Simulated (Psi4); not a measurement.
**[SiH3]+ (SMILES [SiH3+]) at MP2/cc-pwCVTZ (density fitting, density fitting for correlation, sweep point 3)**

What is the vertical ionisation energy of [SiH3]+ at MP2/cc-pwCVTZ (density fitting, density fitting for correlation, sweep point 3)? 

The results are computed with Psi4 1.11.

**1. The molecule**

The species is [SiH3]+ (4 atoms), meant as a singlet with charge +1. SMILES: `[SiH3+]`. The shape is that of a PBE0-D4/def2-TZVP optimisation.

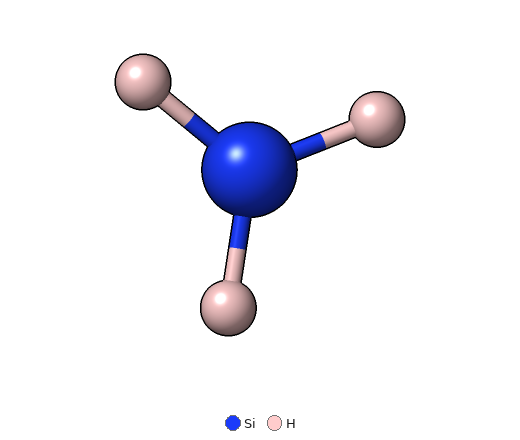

Viewed from a chosen angle; silicon blue, hydrogen pink.

**2. The energy at MP2/cc-pwCVTZ (density fitting, density fitting for correlation, sweep point 3)**

The input, h3si.dat:

```
memory 1600 mb

molecule {
  1 1
  Si     0.000000     0.000000     0.000000
  H      0.686900     0.675400     1.113000
  H     -0.118400    -1.467200    -0.009900
  H     -0.568500     0.791700    -1.103100
  symmetry c1
}

set basis cc-pwCVTZ
set puream true
set scf_type df
set num_frozen_docc 0

E, wfn = energy("mp2", return_wfn=True)
print_variables()
```

Run with:

```
psi4 -n 1 h3si.dat h3si.out
```

h3si.out:

```text
[...]
  Running in c1 symmetry.
[...]
  Nuclear repulsion =   15.721450087033412
[...]
  Multiplicity = 1
[...]
  Nalpha       = 8
  Nbeta        = 8
[...]
    Number of basis functions: 101
[...]
   @DF-RHF iter   1:  -290.32950943716537   -2.17322e-01   2.07160e-03 ADIIS/DIIS
[...]
   @DF-RHF iter   8:  -290.36446050747890   -4.43379e-11   6.22985e-09 DIIS
[...]
    Orbital Energies [Eh]
    ---------------------
    Doubly Occupied:
       1A    -69.119509     2A     -6.463248     3A     -4.569562
       4A     -4.566377     5A     -4.566377     6A     -0.987050
       7A     -0.774910     8A     -0.774900
[...]
  @DF-RHF Final Energy:  -290.36446050747890
   => Energetics <=
    Nuclear Repulsion Energy =             15.7214500870334124
    One-Electron Energy =                -428.5279534648648792
    Two-Electron Energy =                 122.4420428703525801
    Total Energy =                       -290.3644605074788956
[...]
 Multipole Moments:
 ------------------------------------------------------------------------------------
     Multipole            Electronic (a.u.)      Nuclear  (a.u.)        Total (a.u.)
 ------------------------------------------------------------------------------------
 L = 1.  Multiply by 2.5417464519 to convert [e a0] to [Debye]
 Dipole X            :         -0.0000023            0.0000000           -0.0000023
 Dipole Y            :          0.0001278           -0.0000845            0.0000432
 Dipole Z            :         -0.0000052           -0.0000000           -0.0000052
 Magnitude           :                                                    0.0000436
[...]
```

Wall time 1.9 s (1 thread of AMD EPYC 9R14 (Zen 4), shared host); peak memory 0.29 GiB.

**3. Doublet [SiH3]2+**

The input, input.dat:

```
memory 1600 mb

molecule {
  2 2
  Si     0.000000     0.000000     0.000000
  H      0.686900     0.675400     1.113000
  H     -0.118400    -1.467200    -0.009900
  H     -0.568500     0.791700    -1.103100
  symmetry c1
}

set basis cc-pwCVTZ
set reference uhf
set puream true
set scf_type df
set num_frozen_docc 0
set maxiter 150

result, w = energy("mp2", return_wfn=True)
```

Run with:

```
psi4 -n 1 input.dat output.dat
```

output.dat:

```text
[...]
  Running in c1 symmetry.
[...]
  Nuclear repulsion =   15.721450087033412
[...]
  Multiplicity = 2
[...]
  Nalpha       = 8
  Nbeta        = 7
[...]
    Number of basis functions: 101
[...]
   @DF-UHF iter   1:  -289.52854587625177    5.83642e-01   2.98475e-03 ADIIS/DIIS
[...]
   @DF-UHF iter  16:  -289.62595588197058    3.01281e-09   8.74123e-09 DIIS
[...]
   @S^2 Observed:                7.759020705E-01
[...]
    Orbital Energies [Eh]
    ---------------------
    Alpha Occupied:
       1A    -69.479642     2A     -6.819813     3A     -4.931260
       4A     -4.923099     5A     -4.919154     6A     -1.387487
       7A     -1.184744     8A     -1.084332
    Alpha Virtual:
       9A     -0.525087    10A     -0.393942    11A     -0.353366
      12A     -0.329393    13A     -0.240250    14A     -0.220827
      15A     -0.190108    16A     -0.170247    17A     -0.140736
      18A     -0.095555    19A     -0.022834    20A     -0.019003
      21A      0.000111    22A      0.023228    23A      0.157113
      24A      0.189177    25A      0.251499    26A      0.335965
[...]
  @DF-UHF Final Energy:  -289.62595588197058
   => Energetics <=
    Nuclear Repulsion Energy =             15.7214500870334124
    One-Electron Energy =                -422.6315860544995076
    Two-Electron Energy =                 117.2841800854954784
    Total Energy =                       -289.6259558819706399
  UHF NO Occupations:
  HONO-2 :    6  A 1.9958977
  HONO-1 :    7  A 1.9911060
[...]
 Multipole Moments:
 ------------------------------------------------------------------------------------
     Multipole            Electronic (a.u.)      Nuclear  (a.u.)        Total (a.u.)
 ------------------------------------------------------------------------------------
 L = 1.  Multiply by 2.5417464519 to convert [e a0] to [Debye]
 Dipole X            :         -0.0547427            0.0000000           -0.0547427
 Dipole Y            :         -0.6783051           -0.0000845           -0.6783896
 Dipole Z            :         -0.0045717           -0.0000000           -0.0045717
 Magnitude           :                                                    0.6806101
[...]
```

Wall time 2.1 s (1 thread of AMD EPYC 9R14 (Zen 4), shared host); peak memory 0.29 GiB.

**4. Summary of results**

At MP2/cc-pwCVTZ (density fitting, density fitting for correlation, sweep point 3):

```
                                                                    quantity          value
                                               singlet [SiH3]+: total energy  -290.74896 Eh
                        singlet [SiH3]+: HOMO energy (Hartree–Fock orbitals)      -21.09 eV
                        singlet [SiH3]+: LUMO energy (Hartree–Fock orbitals)       -6.64 eV
                      singlet [SiH3]+: HOMO–LUMO gap (Hartree–Fock orbitals)       14.45 eV
                                         singlet [SiH3]+: correlation energy     -384.5 mEh
                                              doublet [SiH3]2+: total energy  -289.98223 Eh
doublet [SiH3]2+: HOMO energy (Hartree–Fock orbitals) (highest over α and β)      -28.16 eV
 doublet [SiH3]2+: LUMO energy (Hartree–Fock orbitals) (lowest over α and β)      -19.19 eV
                                        doublet [SiH3]2+: correlation energy     -356.3 mEh
                         doublet [SiH3]2+: ⟨S²⟩ of the reference determinant          0.776
                        vertical ionisation energy (to the doublet dication)      20.864 eV
```

In words: The vertical ionisation energy comes to 20.86 eV (481 kcal/mol).
